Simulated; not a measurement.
# Stretching a chain: linear Sn chain

Runs of a linear Sn chain, by PBE; each point is a run of its own. Spin–orbit coupling is left out.

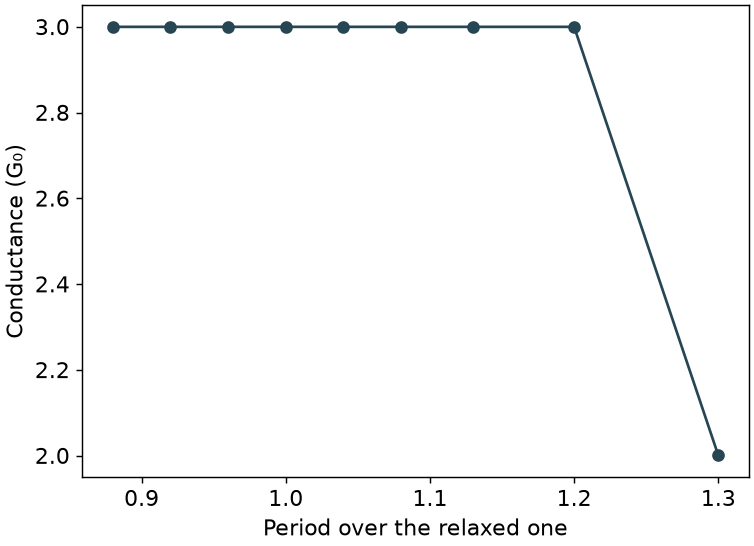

At the relaxed period the conductance is 3.00 G₀; squeezed to 0.88 of it the chain has 3.00 and drawn out to 1.30 it has 2.00. The sizes of the chain's magnetic moments add up to 0.0 μB a cell at 0.88 and 1.3 at 1.3. They change most between 1.2 and 1.3, from 0.0 to 1.3 μB, where the conductance goes from 3.00 to 2.00 G₀; runs started from other moments may change elsewhere. The atoms stay evenly spaced along the axis here, where a real chain might bend, pair up or break. The values count the open channels of a perfect chain, without contacts.

| Period over the relaxed one | Conductance (G₀) |
| --- | --- |
| 0.88 | 3.00 |
| 0.92 | 3.00 |
| 0.96 | 3.00 |
| 1 | 3.00 |
| 1.04 | 3.00 |
| 1.08 | 3.00 |
| 1.13 | 3.00 |
| 1.2 | 3.00 |
| 1.3 | 2.00 |

Unless a measurement is named, the values are calculated.

Measured cost of this study's runs, whether or not they are used above (SCF and transmission, PBE, spin-polarised, Sn, 1 atom, cutoff 420 eV), all on 4 threads of Arm Neoverse V1, shared host:

| k-mesh | wall time |
| --- | --- |
| 1×1×33 | 27 s |
| 1×1×32 | 27 s |
| 1×1×30 | 22 s |
| 1×1×29 | 21 s |
| 1×1×28 | 14 s |
| 1×1×27 | 15 s |
| 1×1×26 | 15 s |
| 1×1×24 | 20 s |
| 1×1×23 | 21 s |
